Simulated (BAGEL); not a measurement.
# CH4AlClS (SMILES C[S][AlH][Cl]): RI-MP2/6-31G(d) (density fitting with qzvpp-jkfit, spherical functions)

Aim: the energy change on altering one bond length of CH4AlClS at RI-MP2/6-31G* (density fitting with qzvpp-jkfit, spherical functions), from 2 runs. 

The calculation is run with BAGEL 1.2.2.

## 1. The structure to begin with

CH4AlClS: 8 atoms, total charge 0, spin state singlet. As SMILES, `C[S][AlH][Cl]`. The shape is that of a PBE0-D4/def2-TZVP optimisation. This is one conformer, not always the lowest.

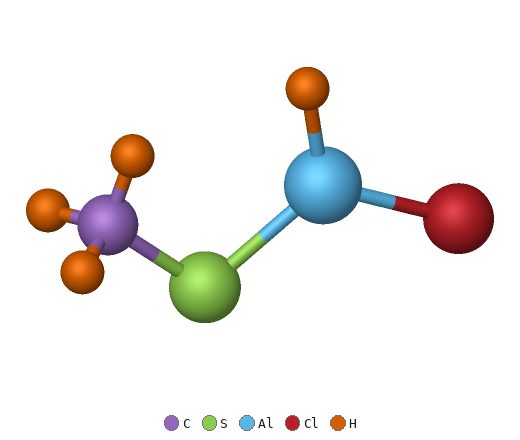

The structure, seen from a chosen angle (carbon purple, sulfur green, aluminium blue, chlorine red, hydrogen orange).

## 2. A single-point energy at RI-MP2/6-31G(d) (density fitting with qzvpp-jkfit, spherical functions)

The input, mp2.json:

```json
{ "bagel" : [

{
  "title" : "molecule",
  "basis" : "6-31gs.json",
  "df_basis" : "qzvpp-jkfit",
  "angstrom" : "true",
  "geometry" : [
    { "atom" : "C", "xyz" : [   -1.003900,    0.824800,   -0.567300 ] },
    { "atom" : "S", "xyz" : [   -0.818100,   -0.960900,   -0.245100 ] },
    { "atom" : "Al", "xyz" : [    1.154600,   -0.986000,    0.629500 ] },
    { "atom" : "Cl", "xyz" : [    1.941400,   -2.829900,    1.225800 ] },
    { "atom" : "H", "xyz" : [   -0.123700,    1.389800,   -0.258700 ] },
    { "atom" : "H", "xyz" : [   -1.163400,    0.971100,   -1.634500 ] },
    { "atom" : "H", "xyz" : [   -1.870600,    1.189500,   -0.018200 ] },
    { "atom" : "H", "xyz" : [    1.975600,    0.344400,    0.812700 ] }
  ]
},
{
  "title" : "hf"
},
{
  "title" : "mp2",
  "ncore" : 16
}

]}
```

The basis set 6-31G* is read from a file made from the Basis Set Exchange's data (not shown).

Started as:

```
$ BAGEL_NUM_THREADS=1 BAGEL mp2.json > mp2.out
```

What it wrote:

```text
* using 1 threads per process

  ===============================================================
  ===============================================================

  *** Geometry ***

  { "atom" : "C", "xyz" : [     -1.897096,      1.558646,     -1.072042 ] },
  { "atom" : "S", "xyz" : [     -1.545985,     -1.815838,     -0.463172 ] },
  { "atom" : "Al", "xyz" : [      2.181878,     -1.863270,      1.189583 ] },
  { "atom" : "Cl", "xyz" : [      3.668714,     -5.347736,      2.316426 ] },
  { "atom" : "H", "xyz" : [     -0.233759,      2.626341,     -0.488872 ] },
  { "atom" : "H", "xyz" : [     -2.198507,      1.835113,     -3.088757 ] },
  { "atom" : "H", "xyz" : [     -3.534922,      2.247829,     -0.034393 ] },
  { "atom" : "H", "xyz" : [      3.733343,      0.650822,      1.535780 ] },

  Number of auxiliary basis functions:      531

  Since a DF basis is specified, we compute 2- and 3-index integrals:
    o Being stored without compression. Storage requirement is 0.025 GB

  Number of basis functions:       76
  Number of electrons      :       56

    * METHOD: MOLECULE                             0.31

  *** RHF ***

  === Nuclear Repulsion ===
   240.8944821599

      * DIIS with orbital gradients will be used.

  === RHF iteration (6-31gs.json) ===
      0      -1139.13355245          0.00910811           0.09
      1      -1139.19477214          0.00292131           0.09
      2      -1139.20117842          0.00104560           0.09
      3      -1139.20199717          0.00016433           0.09
      4      -1139.20202161          0.00005102           0.09
      5      -1139.20202464          0.00001392           0.09
      6      -1139.20202490          0.00000439           0.09
      7      -1139.20202492          0.00000133           0.09
      8      -1139.20202492          0.00000038           0.09
      9      -1139.20202492          0.00000014           0.09
     10      -1139.20202492          0.00000005           0.09
     11      -1139.20202492          0.00000002           0.09
     12      -1139.20202492          0.00000001           0.09
    * SCF iteration converged.

    * Permanent dipole moment:
           (    0.060647,    -1.181192,     0.186001) a.u.

    * METHOD: HF                                   1.41

  *** RHF ***

  === Nuclear Repulsion ===
   240.8944821599

      * DIIS with orbital gradients will be used.

  === RHF iteration (6-31gs.json) ===
      0      -1139.20202492          0.00000000           0.09
    * SCF iteration converged.

    * Permanent dipole moment:
           (    0.060647,    -1.181193,     0.186002) a.u.

  === DF-MP2 calculation ===

    * freezing 16 orbitals
    * 3-index integral transformation done
    * assembly done

      MP2 correlation energy:   -0.4260216115      0.03

      MP2 total energy:       -1139.6280465353

    * METHOD: MP2                                  0.23

  ===============================================================
```

It took 2.1 s on 1 thread of Arm Neoverse V1, shared host; peak memory 0.12 GiB.

## 3. The distorted shape, same level

The input, input.json:

```json
{ "bagel": [

{
  "title": "molecule",
  "basis": "6-31gs.json",
  "df_basis": "qzvpp-jkfit",
  "angstrom": true,
  "geometry": [
    { "atom": "C", "xyz": [      -1.135941,       0.740043,      -0.613594 ] },
    { "atom": "S", "xyz": [      -0.950141,      -1.045657,      -0.291394 ] },
    { "atom": "Al", "xyz": [       1.022559,      -1.070757,       0.583206 ] },
    { "atom": "Cl", "xyz": [       1.809359,      -2.914657,       1.179506 ] },
    { "atom": "H", "xyz": [      -0.123700,       1.389800,      -0.258700 ] },
    { "atom": "H", "xyz": [      -1.295441,       0.886343,      -1.680794 ] },
    { "atom": "H", "xyz": [      -2.002641,       1.104743,      -0.064494 ] },
    { "atom": "H", "xyz": [       1.843559,       0.259643,       0.766406 ] }
  ]
},

{ "title": "hf", "charge": 0 },

{ "title": "mp2", "charge": 0, "ncore": 16 }

]}
```

The basis set 6-31G* is read from a file made from the Basis Set Exchange's data (not shown).

Started as:

```
$ BAGEL_NUM_THREADS=1 BAGEL input.json > input.out
```

What it wrote:

```text
* using 1 threads per process

  ===============================================================
  ===============================================================

  *** Geometry ***

  { "atom" : "C", "xyz" : [     -2.146617,      1.398479,     -1.159525 ] },
  { "atom" : "S", "xyz" : [     -1.795506,     -1.976005,     -0.550655 ] },
  { "atom" : "Al", "xyz" : [      1.932356,     -2.023437,      1.102100 ] },
  { "atom" : "Cl", "xyz" : [      3.419193,     -5.507903,      2.228943 ] },
  { "atom" : "H", "xyz" : [     -0.233759,      2.626341,     -0.488872 ] },
  { "atom" : "H", "xyz" : [     -2.448029,      1.674946,     -3.176240 ] },
  { "atom" : "H", "xyz" : [     -3.784443,      2.087662,     -0.121876 ] },
  { "atom" : "H", "xyz" : [      3.483822,      0.490654,      1.448297 ] },

  Number of auxiliary basis functions:      531

  Since a DF basis is specified, we compute 2- and 3-index integrals:
    o Being stored without compression. Storage requirement is 0.025 GB

  Number of basis functions:       76
  Number of electrons      :       56

    * METHOD: MOLECULE                             0.31

  *** RHF ***

  === Nuclear Repulsion ===
   240.3136080840

      * DIIS with orbital gradients will be used.

  === RHF iteration (6-31gs.json) ===
      0      -1139.11921703          0.00891220           0.10
      1      -1139.17979928          0.00285686           0.09
      2      -1139.18622127          0.00104995           0.09
      3      -1139.18706799          0.00017313           0.09
      4      -1139.18709574          0.00005945           0.09
      5      -1139.18709970          0.00001611           0.09
      6      -1139.18710005          0.00000518           0.09
      7      -1139.18710008          0.00000148           0.09
      8      -1139.18710009          0.00000041           0.09
      9      -1139.18710009          0.00000014           0.09
     10      -1139.18710009          0.00000005           0.09
     11      -1139.18710009          0.00000002           0.09
     12      -1139.18710009          0.00000001           0.09
    * SCF iteration converged.

    * Permanent dipole moment:
           (    0.085247,    -1.140275,     0.191218) a.u.

    * METHOD: HF                                   1.41

  *** RHF ***

  === Nuclear Repulsion ===
   240.3136080840

      * DIIS with orbital gradients will be used.

  === RHF iteration (6-31gs.json) ===
      0      -1139.18710009          0.00000000           0.09
    * SCF iteration converged.

    * Permanent dipole moment:
           (    0.085247,    -1.140276,     0.191218) a.u.

  === DF-MP2 calculation ===

    * freezing 16 orbitals
    * 3-index integral transformation done
    * assembly done

      MP2 correlation energy:   -0.4284044381      0.03

      MP2 total energy:       -1139.6155045264

    * METHOD: MP2                                  0.23

  ===============================================================
```

Wall time 2.1 s (1 thread of Arm Neoverse V1, shared host); peak memory 0.12 GiB.

## 4. Summary of results

At RI-MP2/6-31G* (density fitting with qzvpp-jkfit, spherical functions), 16 core orbitals frozen:

| quantity | value |
| --- | --- |
| first shape: total energy | -1139.62805 Eh |
| first shape: correlation energy (16 core orbitals frozen) | -426.0 mEh |
| distorted shape: total energy | -1139.61550 Eh |
| distorted shape: correlation energy (16 core orbitals frozen) | -428.4 mEh |
| energy change with the C1–H5 bond stretched from 1.091 to 1.254 Å | 0.341 eV |

What this shows: With the C1–H5 bond stretched from 1.091 to 1.254 Å the energy rises by 0.34 eV (32.9 kJ/mol). The first shape isn't relaxed at this level, so the change isn't measured from a minimum.
